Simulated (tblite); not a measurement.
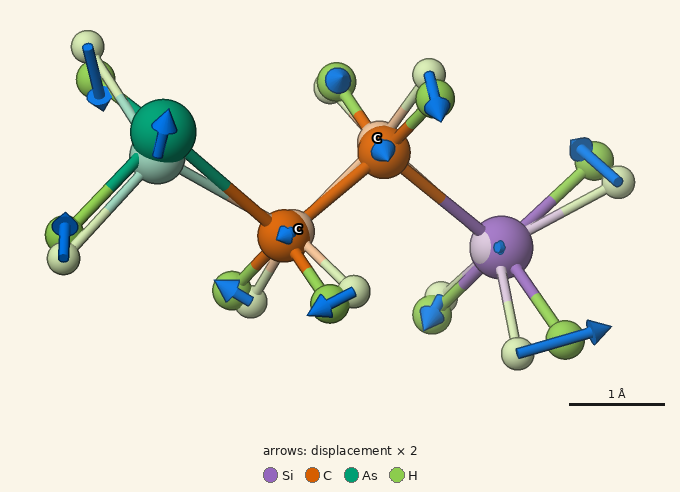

A relaxation of C2H9AsSi. The starting structure is drawn faded, the final one solid; blue arrows show the displacements, magnified 2 times. The two geometries are superimposed by the best rigid fit.

The picture is a ball-and-stick view, seen at a tilt.

All numbers below come from tblite, GFN2-xTB geometry optimisation, gas phase. 

> Describe the change and its energy.

The energy falls by 1.268 eV in 91 geometry steps. An H atom moves most after the best rigid fit: 0.54 Å. Largest moves by element: H 0.54 Å, As 0.30 Å, C 0.19 Å, Si 0.06 Å. Near-neighbour distances that change, for instance: As–C 1.915 → 1.992 Å, As–H 1.553 → 1.505 Å, C–Si 1.860 → 1.901 Å, C–H 1.127 → 1.092 Å. Bond angles that change, for instance: H–As–H 111.7° → 89.2°, C–As–H 114.1° → 94.1°, C–As–H 111.0° → 94.4°. Among other motions, groups turn about C–Si by about 25°.

Cost: the GFN2-xTB geometry optimisation behind this (13 atoms in its input) needed 0.44 s of wall time on one thread of Arm Neoverse V1, with a peak memory of 0.18 GiB. The host was shared with other jobs.
